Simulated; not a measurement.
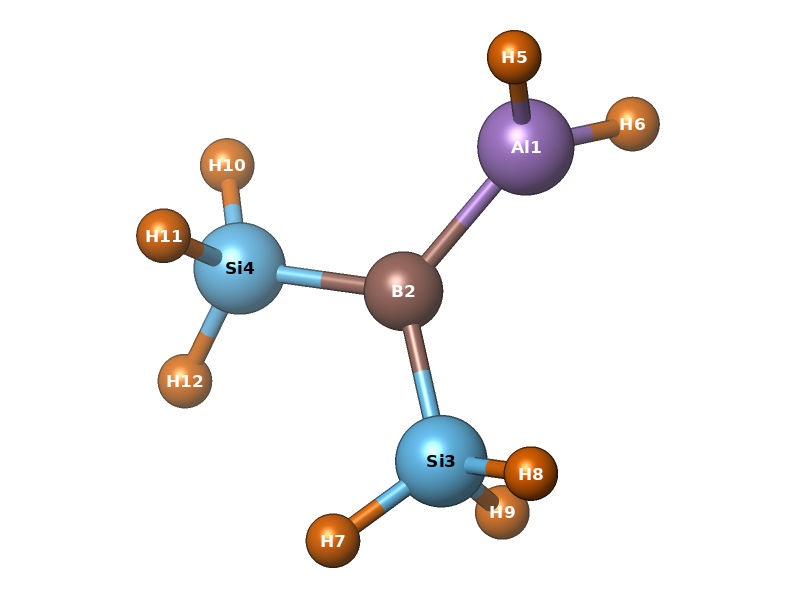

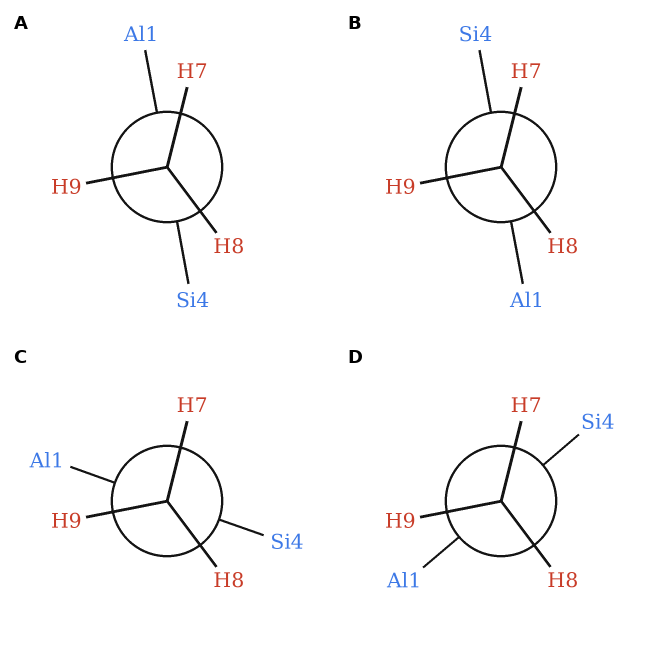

Distant atoms are faded towards the background colour. Bonds that would overlap in a projection are set slightly apart. The geometry was computed by an optimisation with PBE-D4/def2-SVP. No frequency run is at hand to confirm it as a minimum.

Which Newman projection shows the view along Si3–B2, with Si3 in front?

Answer. B. The torsion angle H7–Si3–B2–Si4 is −25°, synperiplanar.

Timing: the run behind this (12 atoms in its input) took 21 s of wall time on 4 threads of Arm Neoverse V1. The host was shared, so the time is rough. The program was a development build.
